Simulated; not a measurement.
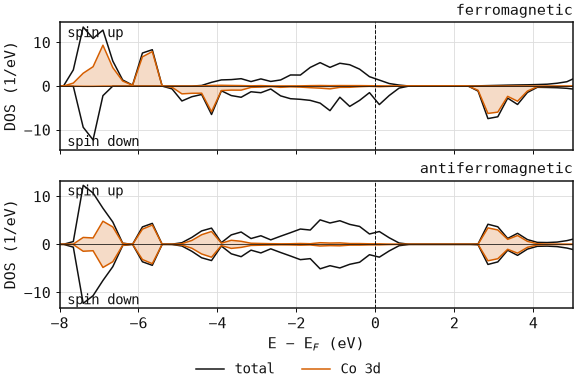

Spin-resolved densities of states of CsCoS₂, space group P2/c (No. 13), 8 atoms in the cell, a structure borrowed from another compound, in two magnetic states on the same cell (spin down negative; each from its own Fermi level). Level of theory: DFT with r2SCAN, PAW plane waves, Ueff = 5 eV on Co d, spin-polarised, 4×2×4 k mesh, Fermi-Dirac smearing of 0.1 eV.

How does the magnetic order change the electronic structure?

Answer. Ferromagnetic: net moment 6.9 μB, local moments 7.4 μB in all, metal; antiferromagnetic: net moment 0.0 μB, local moments 7.3 μB in all, metal.

Which of these states is lowest in energy?

Answer. The two lowest lie within 6 meV an atom, the ferromagnetic one lower, which is too close to call at this level.

The structure was built from a prototype or by substitution, so it need not be a known phase.

Timing: of two timed runs behind this (inputs of 8 atoms), the shorter took 2.1 min of wall time and the longer 3.9 min, on one thread (processor not recorded). The program was a development build.
